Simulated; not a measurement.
# Rb2Pd: what a guessed cell relaxes into

The task: take a trial cell of Rb2Pd to zero force and stress.

Method: DFT PBE, scalar-relativistic, plane waves, PAW.

## (1) The system as given

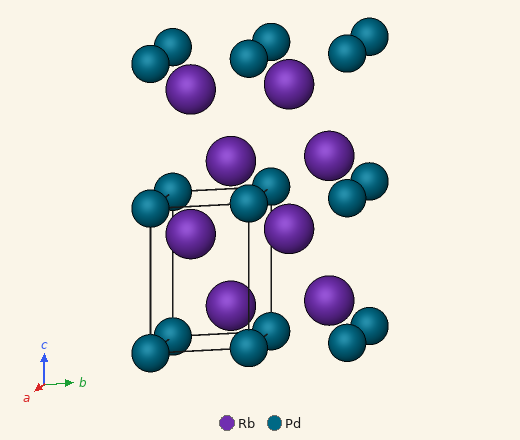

The starting structure, seen slightly off an axis (rubidium purple, palladium blue). 1×2×2 cells are drawn. Atoms on the faces are drawn again on the opposite ones.

Coordinates:

```cif
data_structure
_symmetry_space_group_name_H-M 'P 1'
_symmetry_Int_Tables_number 1
_cell_length_a 4.1314
_cell_length_b 4.1314
_cell_length_c 5.8753
_cell_angle_alpha 90.000
_cell_angle_beta 90.000
_cell_angle_gamma 120.000
_cell_volume 86.85
loop_
_atom_site_label
_atom_site_type_symbol
_atom_site_fract_x
_atom_site_fract_y
_atom_site_fract_z
_atom_site_occupancy
Rb1 Rb 0.33333 0.66667 0.22700 1
Rb2 Rb 0.66667 0.33333 0.77300 1
Pd1 Pd 0.00000 0.00000 0.00000 1
```

The cell is invented: species swapped into a database cell of PtS2 (P-3m1, No. 164), with Pd on the Pt sites and Rb on the S sites. Lengths come from tabulated atomic sizes and are only a guess.

## (2) A first look at the guess

input.yaml

```yaml
crystal:
  lattice:
    - [4.13144457, 0.0, 0.0]
    - [-2.06572229, 3.57793595, 0.0]
    - [0.0, 0.0, 5.87534483]
  atoms:
    - { symbol: Rb, position: [0.33333333, 0.66666667, 0.227] }
    - { symbol: Rb, position: [0.66666667, 0.33333333, 0.773] }
    - { symbol: Pd, position: [0.0, 0.0, 0.0] }
basis:
  ecutwfc: 420
kpoints:
  mp_grid: { grid: [6, 6, 4] }
hamiltonian:
  xc: pbe
scf:
  occupations: { method: gaussian, width: 0.1 }
  lower_state_search: "off"
output:
  forces: true
  stress: true
  eigenvalues: true
```

Command:

```console
> dft run input.yaml --threads 1 --pin off --max-ram 2560MiB --backend cpu --events-out ev --progress --plain --runs-dir out
```

Output, cut to the lines that bear on the results:

```text
[...]
SCF converged after 7 iterations
Free energy (F): -13504.444985 eV
[...]
E sigma→0 (E₀):  -13504.441888 eV
Entropy (-TS):   -0.006194 eV (-2.065 meV/atom)
Fermi energy:    9.702406 eV
[...]
--- Forces (eV/Å), atoms counted from 1 ---
  atom   1  Rb    -0.00000000    -0.00000000     2.49840635
  atom   2  Rb     0.00000000     0.00000000    -2.49840635
  atom   3  Pd    -0.00000000    -0.00000000     0.00000000
[...]
--- Stress (GPa, compression-positive) ---
       20.609027       0.000000      -0.000000
        0.000000      20.609027       0.000000
       -0.000000       0.000000      14.576158
  P = ⅓ Tr σ = 18.5981 GPa (185.981 kbar)
--- Band table (eV; the first three rows and the last of 24) ---
  k-point 0: bands = ["-74.5684", "-40.4128", "-40.4128", "-40.3422", "-18.4594", "-18.2469", "-3.4173", "-2.6946", "-2.6946", "-2.2405", "-2.2405", "-2.0919", "6.4428", "6.4428", "6.5082", "6.9033", "6.9793", "6.9793", "9.5926", "12.7106", "12.9653", "12.9653"]
[...]
```

Run time: 1.8 s. Hardware: 1 thread of Intel Xeon Platinum 8488C (Sapphire Rapids), shared host; peak memory 0.38 GiB.

The probe gives pressure 18.6 GPa, largest force 2.50 eV/Å, gap on this mesh none (metal). A cheap, loose relaxation comes first.

## (3) Coarse relaxation

input.yaml, as its differences from that of step 2:

```diff
@@ -22 +22,6 @@
   eigenvalues: true
+relax:
+  adjacent_minimum: "off"
+  f_tol: 0.04
+  max_steps: 70
+  cell: { stress_tol: 0.4 }
```

Command:

```console
> dft run input.yaml --threads 1 --pin off --max-ram 2560MiB --backend cpu --events-out ev --progress --plain --runs-dir out
```

Output:

```text
Warning: RAYON_NUM_THREADS=1 ignored (pool sized by the plan → 1); use --threads N
Engine: dft, x86_64-unknown-linux-gnu
Pseudopotentials: kind: paw
Pseudopotential: Rb, paw, valence charge 9, recommended cutoff 420 eV (normal), Rb.paw
Pseudopotential: Pd, paw, valence charge 18, recommended cutoff 420 eV (normal), Pd.paw
Functional definition: PBE
  parameter kappa = 0.804
  parameter beta = 0.06672455060314922
  exchange = pbe_x(kappa = kappa, mu = beta*pi^2/3)
  correlation = pbe_c(beta = beta)
Crystal: 3 atoms, lattice volume = 86.850 Å³
Basis set: ecut = 420 eV, 1663 PW (Γ), exchange–correlation on 60×60×80 points (8 copies of the dense FFT grid, shifted against one another)
Bands: 22, of which v1, the nominal top of the filled ones, is band 18 counted from 1 (17 counted from 0)
Symmetry: 12 space group operations
Space group: P-3m1 (ITA 164), of the structure as read, at distance tolerance 4.4e-5 Å
k-points: 24 of 144
Non-local potential: Rb, projectors of the file, l = 0: 3, l = 1: 2, l = 2: 2
Non-local potential: Pd, projectors of the file, l = 0: 2, l = 1: 2, l = 2: 2, l = 3: 1
PAW form: soft (Blöchl's): semilocal exchange-correlation on the pseudo side does not see the compensation charge
PAW one-centre angular grid: Rb, 110 points (default); XC on 64 Gauss nodes
PAW one-centre angular grid: Pd, 590 points (default); XC on 64 Gauss nodes
Initial density: superposition of atomic densities (neutral atoms: chi_scale 0, normalization atom), corrected by the library's trained network
Initial wavefunctions: pseudopotential atomic-orbital guess
Functional: x = pbe(κ = 0.804, μ = 0.2195149727645171), c = pbe(β = 0.06672455060314922)
SCF iter   1: F=—  HF=-13504.455758 eV  |F-HF|=—  |Δ(HF+E_count)|=         —  Δρ=6.81e-3  dr2=6.14e-2  ethr=1.77e-3  ⟨swp⟩=6.5  Hψ=2653  notcnv=0
preconditioner: auto → LDOS  [insulator: Δε(μ)=0.133 eV  Ē_g=9.700 eV  σ=0.100 eV  W_gap=0.65  n_scr=22 (ndim 8)  ℏωp=19.5 eV  f_vac=0.066  D(μ)=1.46/eV (n_scr^D=2)  ε∞_Penn≈5.1  β→1.0]
SCF iter   2: F=—  HF=-13504.484837 eV  |F-HF|=—  |Δ(HF+E_count)|=   2.91e-2  Δρ=1.40e-2  dr2=1.88e-1  ethr=1.71e-4  ⟨swp⟩=2.2  Hψ=1252  notcnv=0
SCF iter   3: F=—  HF=-13504.445472 eV  |F-HF|=—  |Δ(HF+E_count)|=   3.94e-2  Δρ=1.70e-3  dr2=2.48e-3  ethr=1.71e-4  ⟨swp⟩=2.0  Hψ=1056  notcnv=0
SCF iter   4: F=—  HF=-13504.444973 eV  |F-HF|=—  |Δ(HF+E_count)|=   4.99e-4  Δρ=1.18e-4  dr2=1.32e-5  ethr=6.89e-6  ⟨swp⟩=2.0  Hψ=817  notcnv=0
SCF iter   5: F=—  HF=-13504.444985 eV  |F-HF|=—  |Δ(HF+E_count)|=   1.19e-5  Δρ=3.82e-5  dr2=1.36e-6  ethr=3.66e-8  ⟨swp⟩=2.0  Hψ=926  notcnv=0
SCF iter   6: F=—  HF=-13504.444985 eV  |F-HF|=—  |Δ(HF+E_count)|=   4.29e-8  Δρ=1.11e-5  dr2=1.92e-7  ethr=3.78e-9  ⟨swp⟩=2.0  Hψ=819  notcnv=0
SCF iter   7: F=-13504.444985 eV  HF=-13504.444985 eV  |F-HF|=3.66e-9  |Δ(HF+E_count)|=   1.87e-8  Δρ=2.79e-6  dr2=8.77e-9  ethr=2.78e-10  ⟨swp⟩=4.8  Hψ=1944  notcnv=0
SCF 1 converged in 7 iterations: F = -13504.444985 eV  dr2 = 8.77e-9
relax step   1: F+E_penalty+E_count = -13504.44498459 eV  Δ(F+E_penalty+E_count) = +0.000e0 eV  max|allowed force component| = 2.498e0 eV/Å  Δτ_max = 0.0000 Å  P = +18.598 GPa  Ω = 86.850 Å³  (7 SCF iters, dr2 threshold 1.00e-7 eV, accepted)
Crystal: 3 atoms, lattice volume = 97.700 Å³
Basis set: ecut = 420 eV, 1911 PW (Γ), exchange–correlation on 60×60×80 points (8 copies of the dense FFT grid, shifted against one another)
Initial density: handed on by an earlier stage of this run
Initial wavefunctions: those handed on with the density
iter 1 solved again at ethr=3.51e-4 eV; its pass at ethr=3.10e-3 eV (dr2=1.26e-1 eV) is discarded
SCF iter   1: F=—  HF=-13506.006878 eV  |F-HF|=—  |Δ(HF+E_count)|=         —  Δρ=9.43e-3  dr2=1.25e-1  ethr=3.51e-4  ⟨swp⟩=1.0  Hψ=3493  notcnv=0
preconditioner: auto → Resta (q_TF=auto, 2.310 Å⁻¹)  ε∞=4.9  [insulator: Δε(μ)=0.176 eV  Ē_g=9.315 eV  σ=0.100 eV  W_gap=0.76  n_scr=22 (ndim 8)  ℏωp=18.4 eV  f_vac=0.030  D(μ)=0.46/eV (n_scr^D=0)  ε∞_Penn≈4.9]
SCF iter   2: F=—  HF=-13505.978386 eV  |F-HF|=—  |Δ(HF+E_count)|=   2.85e-2  Δρ=5.40e-3  dr2=2.76e-2  ethr=3.48e-4  ⟨swp⟩=2.2  Hψ=741  notcnv=0
SCF iter   3: F=—  HF=-13505.973540 eV  |F-HF|=—  |Δ(HF+E_count)|=   4.85e-3  Δρ=2.12e-3  dr2=6.04e-3  ethr=7.66e-5  ⟨swp⟩=2.8  Hψ=1108  notcnv=0
SCF iter   4: F=—  HF=-13505.972482 eV  |F-HF|=—  |Δ(HF+E_count)|=   1.06e-3  Δρ=5.63e-4  dr2=2.22e-4  ethr=1.68e-5  ⟨swp⟩=2.0  Hψ=808  notcnv=0
SCF iter   5: F=—  HF=-13505.972544 eV  |F-HF|=—  |Δ(HF+E_count)|=   6.21e-5  Δρ=8.37e-5  dr2=8.72e-6  ethr=6.17e-7  ⟨swp⟩=2.2  Hψ=832  notcnv=0
SCF iter   6: F=—  HF=-13505.972555 eV  |F-HF|=—  |Δ(HF+E_count)|=   1.01e-5  Δρ=2.30e-5  dr2=8.17e-7  ethr=2.42e-8  ⟨swp⟩=2.1  Hψ=845  notcnv=0
SCF iter   7: F=-13505.972555 eV  HF=-13505.972555 eV  |F-HF|=4.58e-9  |Δ(HF+E_count)|=   4.65e-7  Δρ=5.06e-6  dr2=4.25e-8  ethr=8.33e-10  ⟨swp⟩=7.2  Hψ=2673  notcnv=0
SCF 2 converged in 7 iterations: F = -13505.972555 eV  dr2 = 4.25e-8
relax step   2: F+E_penalty+E_count = -13505.97255497 eV  Δ(F+E_penalty+E_count) = -1.528e0 eV  max|allowed force component| = 7.784e-1 eV/Å  Δτ_max = 0.1973 Å  P = +8.340 GPa  Ω = 97.700 Å³  energy of the carried Pulay correction = -8.908e-4 eV  (7 SCF iters, dr2 threshold 3.00e-7 eV, accepted)
Crystal: 3 atoms, lattice volume = 111.727 Å³
Basis set: ecut = 420 eV, 2175 PW (Γ), exchange–correlation on 60×60×80 points (8 copies of the dense FFT grid, shifted against one another)
iter 1 solved again at ethr=1.35e-3 eV; its pass at ethr=3.10e-3 eV (dr2=4.87e-1 eV) is discarded
SCF iter   1: F=—  HF=-13506.597921 eV  |F-HF|=—  |Δ(HF+E_count)|=         —  Δρ=1.37e-2  dr2=4.99e-1  ethr=1.35e-3  ⟨swp⟩=1.0  Hψ=2936  notcnv=0
preconditioner: auto → Resta (q_TF=auto, 2.259 Å⁻¹)  ε∞=4.5  [insulator: Δε(μ)=0.148 eV  Ē_g=9.246 eV  σ=0.100 eV  W_gap=0.61  n_scr=22 (ndim 8)  ℏωp=17.2 eV  f_vac=0.104  D(μ)=0.51/eV (n_scr^D=0)  ε∞_Penn≈4.5]
SCF iter   2: F=—  HF=-13506.511638 eV  |F-HF|=—  |Δ(HF+E_count)|=   8.63e-2  Δρ=9.36e-3  dr2=6.79e-2  ethr=1.35e-3  ⟨swp⟩=2.7  Hψ=791  notcnv=0
SCF iter   3: F=—  HF=-13506.498416 eV  |F-HF|=—  |Δ(HF+E_count)|=   1.32e-2  Δρ=2.66e-3  dr2=1.18e-2  ethr=1.89e-4  ⟨swp⟩=2.0  Hψ=831  notcnv=0
SCF iter   4: F=—  HF=-13506.495546 eV  |F-HF|=—  |Δ(HF+E_count)|=   2.87e-3  Δρ=6.24e-4  dr2=2.91e-4  ethr=3.29e-5  ⟨swp⟩=2.2  Hψ=720  notcnv=0
SCF iter   5: F=—  HF=-13506.495559 eV  |F-HF|=—  |Δ(HF+E_count)|=   1.28e-5  Δρ=1.33e-4  dr2=1.98e-5  ethr=8.08e-7  ⟨swp⟩=2.8  Hψ=943  notcnv=0
SCF iter   6: F=—  HF=-13506.495574 eV  |F-HF|=—  |Δ(HF+E_count)|=   1.56e-5  Δρ=3.71e-5  dr2=3.10e-6  ethr=5.49e-8  ⟨swp⟩=2.1  Hψ=817  notcnv=0
SCF iter   7: F=—  HF=-13506.495578 eV  |F-HF|=—  |Δ(HF+E_count)|=   3.24e-6  Δρ=1.99e-5  dr2=1.38e-6  ethr=8.62e-9  ⟨swp⟩=2.0  Hψ=817  notcnv=0
SCF iter   8: F=-13506.495577 eV  HF=-13506.495577 eV  |F-HF|=1.65e-9  |Δ(HF+E_count)|=   2.04e-7  Δρ=2.33e-6  dr2=1.38e-8  ethr=8.33e-10  ⟨swp⟩=3.7  Hψ=2281  notcnv=0
the search or the solves at the SCF's close seem to have found levels that the self-consistency loop had missed (the run counts 1). By its estimate they hold under 1e-12 electrons; where the run keeps them, the occupations were computed again with them
SCF 3 converged in 8 iterations: F = -13506.495577 eV  dr2 = 1.38e-8
relax step   3: F+E_penalty+E_count = -13506.49557732 eV  Δ(F+E_penalty+E_count) = -5.230e-1 eV  max|allowed force component| = 2.793e-1 eV/Å  Δτ_max = 0.0040 Å  P = +4.045 GPa  Ω = 111.727 Å³  energy of the carried Pulay correction = -1.899e-3 eV  (8 SCF iters, dr2 threshold 3.00e-7 eV, accepted)
[... 13 lines left out ...]
relax step   4: F+E_penalty+E_count = -13506.72466746 eV  Δ(F+E_penalty+E_count) = -2.291e-1 eV  max|allowed force component| = 6.739e-2 eV/Å  Δτ_max = 0.0268 Å  P = +1.534 GPa  Ω = 124.533 Å³  energy of the carried Pulay correction = -2.705e-3 eV  (8 SCF iters, dr2 threshold 3.00e-7 eV, accepted)
[... 13 lines left out ...]
relax step   5: F+E_penalty+E_count = -13506.77402076 eV  Δ(F+E_penalty+E_count) = -4.935e-2 eV  max|allowed force component| = 1.835e-2 eV/Å  Δτ_max = 0.0478 Å  P = -0.347 GPa  Ω = 135.319 Å³  energy of the carried Pulay correction = -3.314e-3 eV  (8 SCF iters, dr2 threshold 3.00e-7 eV, accepted)
[... 12 lines left out ...]
relax step   6: F+E_penalty+E_count = -13506.89526809 eV  Δ(F+E_penalty+E_count) = -1.212e-1 eV  max|allowed force component| = 1.707e-2 eV/Å  Δτ_max = 0.0000 Å  P = +1.168 GPa  Ω = 135.319 Å³  stress off target by 1.51e0 GPa  SCF on the basis re-selected at this cell (its energy is not comparable with the rows above)  (7 SCF iters)
[... 15 lines left out ...]
relax step   7: F+E_penalty+E_count = -13506.95052703 eV  Δ(F+E_penalty+E_count) = -5.526e-2 eV  max|allowed force component| = 6.574e-3 eV/Å  Δτ_max = 0.0343 Å  P = +0.663 GPa  Ω = 142.695 Å³  energy of the carried Pulay correction = -4.467e-4 eV  (8 SCF iters, dr2 threshold 3.00e-7 eV, accepted)
[... 13 lines left out ...]
relax step   8: F+E_penalty+E_count = -13506.98847137 eV  Δ(F+E_penalty+E_count) = -3.794e-2 eV  max|allowed force component| = 1.264e-2 eV/Å  Δτ_max = 0.0707 Å  P = +0.155 GPa  Ω = 152.815 Å³  energy of the carried Pulay correction = -1.428e-3 eV  (7 SCF iters, dr2 threshold 3.00e-7 eV, accepted)
[... 14 lines left out ...]
relax step   9: F+E_penalty+E_count = -13506.98994176 eV  Δ(F+E_penalty+E_count) = -1.470e-3 eV  max|allowed force component| = 5.840e-3 eV/Å  Δτ_max = 0.0091 Å  P = +0.004 GPa  Ω = 155.269 Å³  energy of the carried Pulay correction = -1.657e-3 eV  (8 SCF iters, accepted)
iter 1 solved again at ethr=1.92e-7 eV; its pass at ethr=3.10e-3 eV (dr2=6.92e-5 eV) is discarded
SCF iter   1: F=—  HF=-13506.989961 eV  |F-HF|=—  |Δ(HF+E_count)|=         —  Δρ=1.98e-4  dr2=7.60e-6  ethr=1.92e-7  ⟨swp⟩=3.4  Hψ=4121  notcnv=0
preconditioner: auto → none  [metal: Δε(μ)=0.114 eV  Ē_g=8.669 eV  σ=0.100 eV  W_gap=0.50  n_scr=22 (ndim 8)  ℏωp=14.6 eV  f_vac=0.239  D(μ)=0.53/eV (n_scr^D=0)]
SCF iter   2: F=—  HF=-13506.991235 eV  |F-HF|=—  |Δ(HF+E_count)|=   1.27e-3  Δρ=1.31e-4  dr2=2.59e-5  ethr=2.11e-8  ⟨swp⟩=2.0  Hψ=962  notcnv=0
preconditioner: auto → Resta (q_TF=auto, 2.138 Å⁻¹)  ε∞=3.8  [insulator: Δε(μ)=0.115 eV  Ē_g=8.667 eV  σ=0.100 eV  W_gap=0.50  n_scr=22 (ndim 8)  ℏωp=14.6 eV  f_vac=0.239  D(μ)=0.54/eV (n_scr^D=0)  ε∞_Penn≈3.8]
SCF iter   3: F=—  HF=-13506.991389 eV  |F-HF|=—  |Δ(HF+E_count)|=   1.53e-4  Δρ=7.67e-5  dr2=7.01e-7  ethr=2.11e-8  ⟨swp⟩=2.0  Hψ=673  notcnv=0
SCF iter   4: F=—  HF=-13506.991646 eV  |F-HF|=—  |Δ(HF+E_count)|=   2.58e-4  Δρ=4.50e-6  dr2=1.14e-8  ethr=1.95e-9  ⟨swp⟩=2.0  Hψ=824  notcnv=0
SCF iter   5: F=—  HF=-13506.991647 eV  |F-HF|=—  |Δ(HF+E_count)|=   3.16e-7  Δρ=1.93e-6  dr2=2.73e-9  ethr=5.33e-12  ⟨swp⟩=6.0  Hψ=2431  notcnv=0
SCF iter   6: F=-13506.991647 eV  HF=-13506.991647 eV  |F-HF|=2.41e-9  |Δ(HF+E_count)|=   9.88e-8  Δρ=5.24e-7  dr2=1.33e-9  ethr=5.33e-12  ⟨swp⟩=4.2  Hψ=1667  notcnv=0
SCF 10 converged in 6 iterations: F = -13506.991647 eV  dr2 = 1.33e-9
relax step  10: F+E_penalty+E_count = -13506.99164682 eV  Δ(F+E_penalty+E_count) = -1.705e-3 eV  max|allowed force component| = 5.796e-3 eV/Å  Δτ_max = 0.0000 Å  P = +0.024 GPa  Ω = 155.269 Å³  stress off target by 3.31e-2 GPa  SCF on the basis re-selected at this cell (its energy is not comparable with the rows above)  (6 SCF iters)
basis re-selected at this cell: Δ(F+E_penalty+E_count) = -1.705e-3 eV, ΔP = +0.020 GPa vs the last step (what re-selecting the basis moved, of the pressure what is left beyond the Pulay correction that the steps carried, after the strain that the cell walked since its last selection, with what the two solves' SCF thresholds leave and, on support functions, any second-order correction that the steps lacked; it is no measure of the basis error at this ecutwfc). This SCF's stress stands 3.31e-2 GPa from its target on what of the cell is left free (relax.cell.stress_tol is 4.00e-1 GPa) and its largest allowed force component is 5.80e-3 eV/Å (relax.f_tol is 4.00e-2 eV/Å): within both
SCF converged after 6 iterations
Free energy (F): -13506.991647 eV
Harris-Foulkes:  -13506.991647 eV  (|F-HF|=2.41e-9)
Internal energy: -13506.988975 eV  (E = F + TS)
E sigma→0 (E₀):  -13506.990311 eV
Entropy (-TS):   -0.002672 eV (-0.891 meV/atom)
Fermi energy:    3.864296 eV
--- Per-component energies (eV) ---
  E_band       = -578.671678
  E_kinetic    = 903.958226
  E_local      = -5233.461992  (includes V_loc(G=0)·N_el)
  E_nonlocal   = 565.050363
  E_hartree    = 2038.721326
  E_xc         = -428.860774
  E_vxc        = -483.836770  (∫ρ·V_xc dr)
  E_paw        = -8988.635344  (= ΣΔE_a)
  E_vpaw       = -407.826722  (= ΣTr[D̂ρ^β])
  E_aug_tail   = 0.000198  (compensation charges beyond the density's cutoff)
  E_ewald      = -2363.760978
  E_smearing   = -0.002672  (= −TS)
  E_closure    = -0.000000  (closes the sum)
  Σ components = -13506.991647   (vs F -13506.991647, Δ=0.00e0)
--- Forces (eV/Å), atoms counted from 1 ---
  atom   1  Rb    -0.00000000     0.00000000     0.00579574
  atom   2  Rb     0.00000000    -0.00000000    -0.00579574
  atom   3  Pd     0.00000000    -0.00000000     0.00000000
  max |Σ_I F_I| component: 4.63e-17 eV/Å
--- Stress (GPa, compression-positive) ---
        0.033095      -0.000000      -0.000000
       -0.000000       0.033095       0.000000
       -0.000000       0.000000       0.004687
  P = ⅓ Tr σ = 0.0236 GPa (0.236 kbar)
--- Band table (eV; the first three rows and the last of 24) ---
  k-point 0: bands = ["-78.4902", "-44.2821", "-44.2821", "-44.2506", "-23.9186", "-23.8905", "-8.2289", "-8.0326", "-8.0326", "-7.9635", "-7.9281", "-7.9281", "1.8830", "2.9225", "2.9225", "2.9983", "3.0125", "3.0125", "5.2162", "6.3943", "7.0302", "7.0302"]
  k-point 1: bands = ["-78.4902", "-44.2821", "-44.2821", "-44.2506", "-23.9157", "-23.8934", "-8.1976", "-8.0219", "-8.0219", "-8.0020", "-7.9389", "-7.9389", "2.1354", "2.9166", "2.9166", "3.0125", "3.0125", "3.0177", "4.4463", "6.9817", "6.9817", "7.0324"]
  k-point 2: bands = ["-78.4902", "-44.2821", "-44.2821", "-44.2506", "-23.9117", "-23.8974", "-8.1429", "-8.0639", "-8.0071", "-8.0071", "-7.9537", "-7.9537", "2.5249", "2.9102", "2.9102", "3.0130", "3.0130", "3.0897", "3.6763", "6.9499", "6.9499", "7.8262"]
  k-point 23: bands = ["-78.4902", "-44.2821", "-44.2821", "-44.2506", "-23.9030", "-23.9030", "-8.1720", "-8.1720", "-8.0601", "-7.9729", "-7.9322", "-7.9322", "2.9293", "2.9293", "2.9925", "2.9925", "3.0487", "3.8785", "5.4657", "5.8445", "5.8445", "6.3433"]
--- Relaxed structure (8 steps of the walk, 8 accepted, 2 SCFs on fresh bases) ---
  F+E_penalty+E_count = -13506.99164682 eV   max|allowed force component| = 5.796e-3 eV/Å   (the final SCF, on the basis selected at the relaxed cell)
  cell:  # Å, volume = 155.2688 Å³
    - [5.309510487607598, 3.7098979220316648e-9, -3.9271652826060154e-26]
    - [-2.654755247016664, 4.598170962073133, 4.867458890312411e-17]
    - [-1.1169675874936641e-25, 7.992876285869699e-17, 6.359815174218981]
  atoms:
    - { symbol: Rb, position: [0.3333333333333332, 0.6666666666666666, 0.22776452665809882] }
    - { symbol: Rb, position: [0.6666666666666665, 0.3333333333333333, 0.7722354733419011] }
    - { symbol: Pd, position: [1.2278591657414722e-34, 1.536339700765854e-34, 1.968365007978385e-19] }
```

It took 25 s on 1 thread of Intel Xeon Platinum 8488C (Sapphire Rapids), shared host; peak memory 0.44 GiB.

Step by step:

| step | E - E(step 1) (eV/cell) | largest force component (eV/Å) | pressure (GPa) | volume (Å³) |
| --- | --- | --- | --- | --- |
| 1 | 0.0000 | 2.4984 | 18.60 | 86.85 |
| 2 | -1.5276 | 0.7783 | 8.34 | 97.70 |
| 3 | -2.0506 | 0.2793 | 4.05 | 111.73 |
| 4 | -2.2797 | 0.0674 | 1.53 | 124.53 |
| 5 | -2.3290 | 0.0184 | -0.35 | 135.32 |
| 6 | -2.4503 | 0.0171 | 1.17 | 135.32 |
| 7 | -2.5055 | 0.0066 | 0.66 | 142.69 |
| 8 | -2.5435 | 0.0126 | 0.15 | 152.82 |
| 9 | -2.5450 | 0.0058 | 0.00 | 155.27 |
| 10 | -2.5467 | 0.0058 | 0.02 | 155.27 |

Step 1 is the start. Steps 6, 10 each repeat the geometry before them on a plane-wave basis chosen anew, so the energy can jump there without any move.

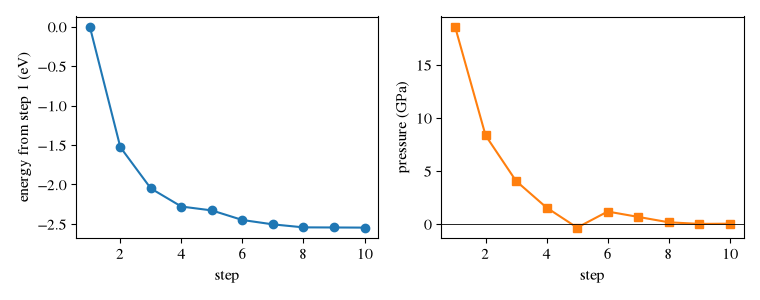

Energy and pressure along the relaxation.

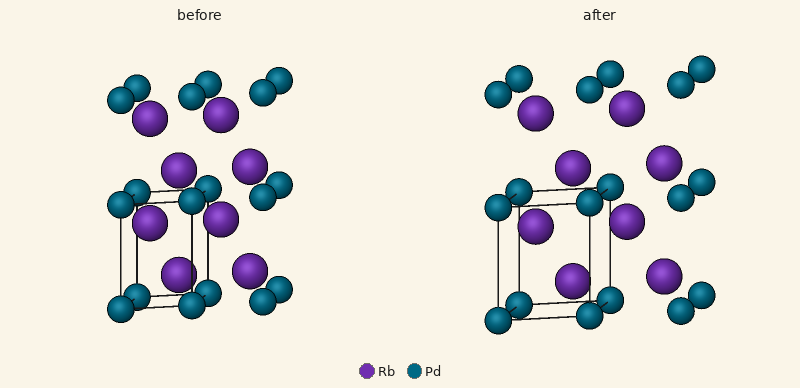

The structure before (left) and after (right) the relaxation, drawn at the same scale.

|  | before | after | change |
| --- | --- | --- | --- |
| a (Å) | 4.131 | 5.310 | +28.5 % |
| b (Å) | 4.131 | 5.310 | +28.5 % |
| c (Å) | 5.875 | 6.360 | +8.2 % |
| volume (Å³/atom) | 28.95 | 51.76 | +78.8 % |
| shortest distance (Å) | 2.733 | 3.390 | +24.1 % |
| space group (0.01 Å) | P-3m1 | P-3m1 | same |

The run keeps the 12 symmetry operations of the start, so it could not have lowered the symmetry.

(Part 1 of 2 ends here.)
